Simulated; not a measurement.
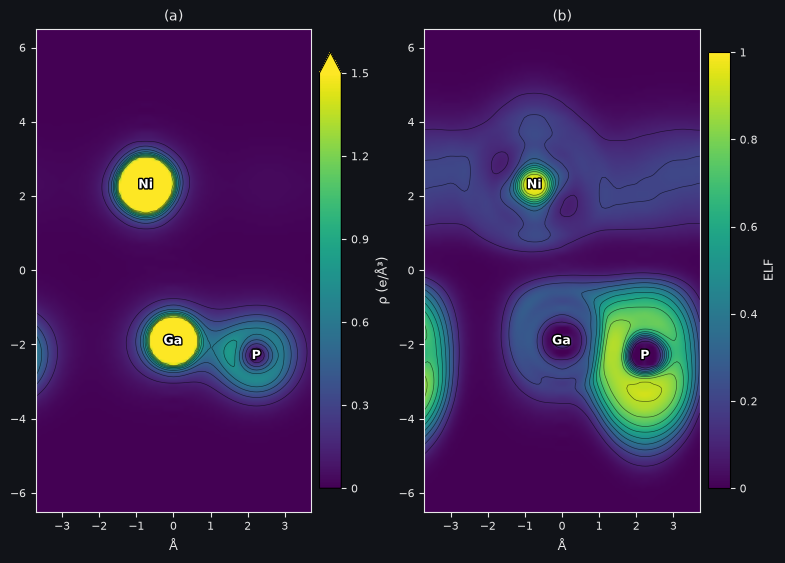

Figure 1: GaNiP (slab). (a) valence electron density; (b) ELF on the (110) plane of the calculation cell, a cut from vacuum to vacuum.

A point of a scan over the structure, not its minimum; the SCF solution may not be the lowest one; PAW files of the earlier set (soft_1); spin-polarised.

Method: DFT PBE+D3(BJ), scalar-relativistic, plane waves, PAW.

Interpret the plot.

Answer. The section cuts through Ga, P and Ni sites. Ga–P (2.28 Å): the density is about 0.62 e/Å³ at the midpoint; the ELF peaks at about 0.90 in the valence shell of P, 0.9 Å from its nucleus, and is about 0.75 at the midpoint. The density dies away to nearly zero in the vacuum. The ELF also peaks beside P, away from the bonds: non-bonding electrons, paired or unpaired. The features right at Ni lie inside the PAW spheres, where the map follows smoothed inner orbitals and isn't to be read closely.

The PBE+D3(BJ) single point behind this (3 atoms in its input) needed 1.7 min of wall time on one thread of Intel Xeon Platinum 8488C (Sapphire Rapids), with a peak memory of 1.1 GiB. The host was shared, and the program was a development build.
